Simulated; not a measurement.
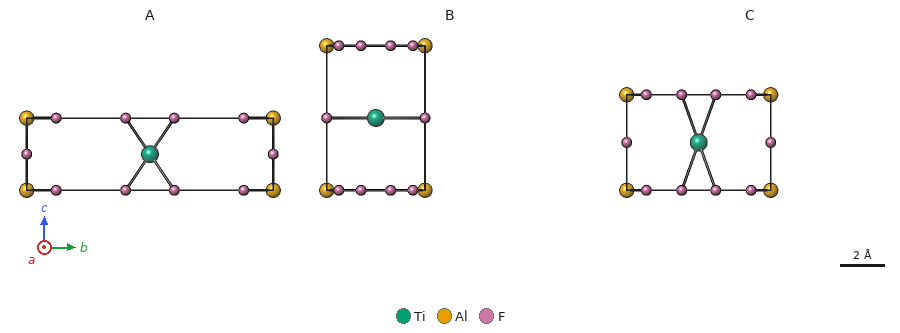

3 geometries from one relaxation of a crystal of TiAlF5 (a generated structure, set up in Pmmm) (coarse preliminary run), in shuffled order. A ball-and-stick model of the cell of the calculation, seen along the a axis.

All numbers below come from DFT PBE, scalar-relativistic, plane waves, PAW. Set-up: plane-wave cutoff 420 eV; k-point mesh 6 × 4 × 4; occupations gaussian; smearing width 0.1 eV; collinear spin; cell and atoms relaxed; force threshold 0.04 eV/Å; at most 70 steps.

Q: Order the frames from highest to lowest energy.

A: B, C, A. They are steps 0, 13, 49, at +10408 meV per atom, +2826 meV per atom relative to the last. Over 43 accepted moves (49 points after the start) the energy falls by 10408 meV per atom. The largest force component goes from 35 to 0.0035 eV/Å. Pressure: 197.59 GPa at the start and 0.12 GPa at the end. At 6 points the geometry stayed and the basis and grid were re-selected for the new cell (energy shift of 876 meV per atom at most each time). The largest moves relative to the cell, 0.60 Å, are those of F atoms. Al and Ti stay in place. The drawn cell changes as follows: a 2.773 → 2.555 Å (−7.8 %), b 4.566 → 11.451 Å (+150.8 %), c 6.716 → 3.354 Å (−50.1 %); the volume changes by +15.4 %. Among the contacts that change: F–Ti 2.671 → 5.866 Å, Al–F 2.113 → 4.769 Å, F–F 1.032 → 3.226 Å, F–F 1.125 → 2.738 Å. New bonds form, among them: Al–F (3.63 → 2.11 Å), F–Ti (3.70 → 2.39 Å). Bonds break, among them: Al–F (2.11 → 4.77 Å), F–F (1.03 → 3.23 Å), F–F (1.12 → 2.74 Å). Bond angles that change, for instance: F–Al–F 135.8° → 86.0°, Al–F–Al 135.8° → 86.0°, Al–Al–F 157.9° → 133.0°. The space group stays Pmmm (No. 47). The run may lie on a higher electronic state than the lowest, so the end point isn't shown to be the ground-state structure. Cost: 15 min on 1 thread of Arm Neoverse V2, with other jobs on the host, peak memory 0.71 GiB.

Limits of the set-up: the k-point mesh is coarse for a cell with partly filled bands; layers or molecules are held without a dispersion correction, so their spacing is unreliable.
